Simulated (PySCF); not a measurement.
**Run report: C4H7B, spin–spin coupling calculation**

C4H7B, SMILES BCC1=CC1, computed with B3LYP/pcJ-1 indirect spin-spin coupling, non-relativistic, gas phase (PySCF 2.14.0).

The geometry comes from this level: GFN2-xTB. It belongs to a series of runs on one base structure; here: terminal Cl group replaced by H. Figures and captions count atoms from 1; the log counts them from 0 in places.

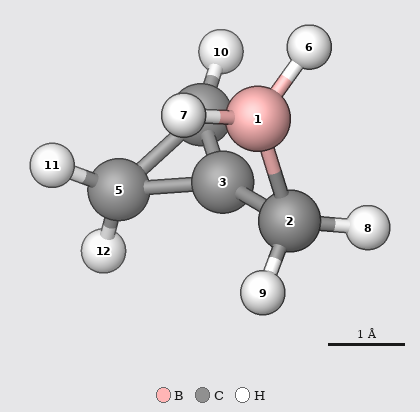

The structure as given in the input (ball-and-stick view, seen at a tilt; atoms are numbered from 1 in the order of the input). Bond lengths as drawn: B–C 1.58 Å, B–H 1.17 Å, C–C 1.31 to 1.50 Å and C–H 1.06 to 1.09 Å.

### Key numbers

| quantity | value |
| --- | --- |
| outcome | converged |
| total energy | −181.385859 hartree |
| HOMO | −7.07 eV |
| LUMO | −1.45 eV |
| dipole moment | 1.12 D |
| hardware | 1 CPU thread, shared host |
| wall time | 25 s |
| peak memory | 0.8 GiB |

### Input
```
{"job": {"kind": "j", "xc": "B3LYP", "basis": "pcJ-1"}, "charge": 0, "multiplicity": 1}
B     -1.436123    -0.060229     0.704930
C     -1.088911    -0.335680    -0.807153
C      0.281641    -0.174112    -0.312655
C      1.283983    -0.577584     0.432051
C      1.451223     0.765222    -0.210178
H     -1.583433    -0.963091     1.432822
H     -1.550926     1.038722     1.089586
H     -1.271284    -1.337368    -1.186062
H     -1.337005     0.408091    -1.557724
H      1.751117    -1.298249     1.056176
H      1.388423     1.662008     0.396868
H      2.112494     0.871585    -1.064690
```

The first line tells a small driver script what to run in PySCF; the rest is the geometry in Å.

Run as:
```bash
OMP_NUM_THREADS=1 python <driver script> task.json out
```

### What the program printed
```
coarse grid: 9776 points
cycle   1  E = -181.3104661116  dE =  6.028e-01  |g| = 3.572e-01  |ddm| = 2.793e+00
cycle   2  E = -181.3063939963  dE =  4.072e-03  |g| = 3.833e-01  |ddm| = 6.517e-01
cycle   3  E = -181.3438217434  dE = -3.743e-02  |g| = 9.204e-02  |ddm| = 3.762e-01
cycle   4  E = -181.3451443029  dE = -1.323e-03  |g| = 5.511e-02  |ddm| = 1.147e-01
cycle   5  E = -181.3458820296  dE = -7.377e-04  |g| = 6.649e-03  |ddm| = 5.068e-02
cycle   6  E = -181.3458940711  dE = -1.204e-05  |g| = 2.436e-03  |ddm| = 9.392e-03
cycle   7  E = -181.3458956948  dE = -1.624e-06  |g| = 4.475e-04  |ddm| = 2.585e-03
final grid: 93648 points
cycle   8  E = -181.3858506095  dE = -9.120e-05  |g| = 5.664e-03  |ddm| = 1.918e-02
cycle   9  E = -181.3858481111  dE =  2.498e-06  |g| = 6.349e-03  |ddm| = 9.985e-03
cycle  10  E = -181.3858584072  dE = -1.030e-05  |g| = 6.903e-04  |ddm| = 5.738e-03
cycle  11  E = -181.3858583913  dE =  1.591e-08  |g| = 7.289e-04  |ddm| = 1.054e-03
cycle  12  E = -181.3858585168  dE = -1.256e-07  |g| = 9.710e-05  |ddm| = 6.171e-04
cycle  13  E = -181.3858585196  dE = -2.786e-09  |g| = 1.584e-05  |ddm| = 1.080e-04
cycle  14  E = -181.3858585197  dE = -5.241e-11  |g| = 6.819e-06  |ddm| = 1.871e-05
```

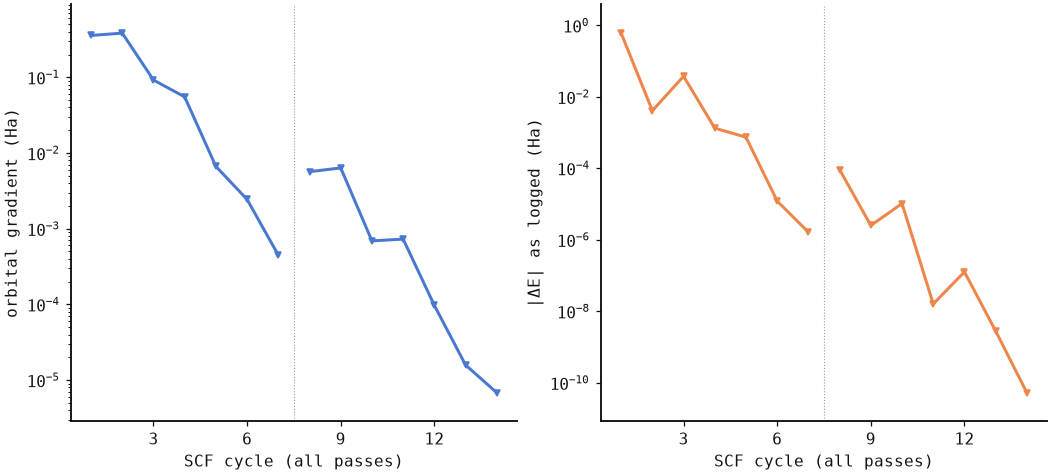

Convergence of the self-consistent field: orbital gradient and size of the energy change against the SCF cycle. The dotted line marks the change from a coarse to the final integration grid. The first 7 cycles use a coarse grid, the final grid takes over at cycle 8, and the field converges after 14 cycles in all.

```
converged SCF energy = -181.3858585197

Indirect spin-spin couplings (Hz)
  i      j    bonds     total        FC       PSO       DSO        SD
  0 B    1 C    1     36.550    38.763    -2.375     0.170    -0.009
  0 B    2 C    2     -9.565   -10.636     0.279     0.160     0.632
  0 B    3 C    3      0.855     1.604    -0.158    -0.006    -0.584
  0 B    4 C    3     -0.295    -0.330     0.049    -0.045     0.031
  0 B    5 H    1    143.379   143.843    -1.472     0.520     0.488
  0 B    6 H    1    139.236   139.674    -1.448     0.522     0.488
  0 B    7 H    2     -5.587    -5.138    -0.030    -0.456     0.037
  0 B    8 H    2     -3.010    -2.566     0.013    -0.487     0.031
  0 B    9 H    4     -0.875    -0.844     0.221    -0.226    -0.026
  0 B   10 H    4      0.402     0.359     0.071    -0.019    -0.009
  0 B   11 H    4      0.347     0.391     0.458    -0.477    -0.026
  1 C    2 C    1     34.916    37.018    -2.338     0.236         -
  1 C    3 C    2     -2.664    -1.422    -1.136    -0.106         -
  1 C    4 C    2     -0.834    -0.747    -0.014    -0.073         -
  1 C    5 H    2      2.454     2.818    -0.194    -0.169         -
  1 C    6 H    2      4.619     4.976    -0.182    -0.175         -
  1 C    7 H    1    150.382   148.605     1.047     0.731         -
  1 C    8 H    1    153.466   151.762     0.978     0.726         -
  1 C    9 H    3     -0.437    -0.188     0.159    -0.408         -
  1 C   10 H    3     -1.159    -1.142     0.267    -0.284         -
  1 C   11 H    3     -0.617    -0.609     0.279    -0.288         -
  2 C    3 C    1     60.480    66.359    -6.068     0.189         -
  2 C    4 C    1     12.008    12.585    -0.758     0.181         -
  2 C    5 H    3      0.846     0.758     0.078     0.010         -
  2 C    6 H    3      0.318     0.089     0.149     0.079         -
  2 C    7 H    2     -8.628    -8.378    -0.146    -0.104         -
  2 C    8 H    2    -10.620   -10.218    -0.302    -0.100         -
  2 C    9 H    2      3.493     3.790     0.531    -0.829         -
  2 C   10 H    2     -2.154    -2.107     0.284    -0.331         -
  2 C   11 H    2      1.932     1.997     0.234    -0.299         -
  3 C    4 C    1     12.015    12.806    -0.933     0.141         -
  3 C    5 H    4      1.028     1.183    -0.184     0.029         -
  3 C    6 H    4     -0.587    -0.613     0.181    -0.155         -
  3 C    7 H    3      5.413     5.623     0.056    -0.266         -
  3 C    8 H    3      9.593     9.916     0.215    -0.538         -
  3 C    9 H    1    241.680   242.387    -1.435     0.728         -
  3 C   10 H    2     -3.289    -3.243     0.367    -0.412         -
  3 C   11 H    2     -2.683    -2.614     0.351    -0.420         -
  4 C    5 H    4      0.466     0.491     0.251    -0.276         -
  4 C    6 H    4      2.191     2.131     0.069    -0.009         -
  4 C    7 H    3      3.176     3.255     0.354    -0.432         -
  4 C    8 H    3      4.793     4.877     0.030    -0.114         -
  4 C    9 H    2      1.817     1.747     0.748    -0.677         -
  4 C   10 H    1    174.587   173.285     0.555     0.747         -
  4 C   11 H    1    172.714   171.368     0.607     0.740         -
  5 H    6 H    2      3.429     3.583     1.902    -2.056         -
  5 H    7 H    3     10.198    10.326     0.227    -0.354         -
  5 H    8 H    3      7.881     8.058     2.054    -2.231         -
  5 H    9 H    5      0.569     0.638    -0.043    -0.026         -
  5 H   10 H    5     -0.667    -0.593     0.664    -0.738         -
  5 H   11 H    5     -0.438    -0.375     1.364    -1.427         -
  6 H    7 H    3     11.333    11.512     2.085    -2.265         -
  6 H    8 H    3      5.866     6.001     0.361    -0.496         -
  6 H    9 H    5      0.431     0.514     0.944    -1.027         -
  6 H   10 H    5     -0.663    -0.681    -0.739     0.758         -
  6 H   11 H    5     -0.997    -0.944     1.078    -1.130         -
  7 H    8 H    2     -8.213    -8.375     2.971    -2.810         -
  7 H    9 H    4     -2.517    -2.415     0.821    -0.922         -
  7 H   10 H    4      2.143     2.235     1.709    -1.800         -
  7 H   11 H    4      0.859     0.972     1.050    -1.162         -
  8 H    9 H    4      0.258     0.430     1.767    -1.940         -
  8 H   10 H    4     -0.417    -0.311     0.510    -0.616         -
  8 H   11 H    4      1.180     1.283     0.313    -0.416         -
  9 H   10 H    3     -0.996    -0.857     1.946    -2.085         -
  9 H   11 H    3     -0.626    -0.485     1.964    -2.106         -
 10 H   11 H    2      4.057     3.928     3.190    -3.061         -
```

Hardware used: one thread of Intel Xeon Platinum 8175M. The machine was shared with other jobs.
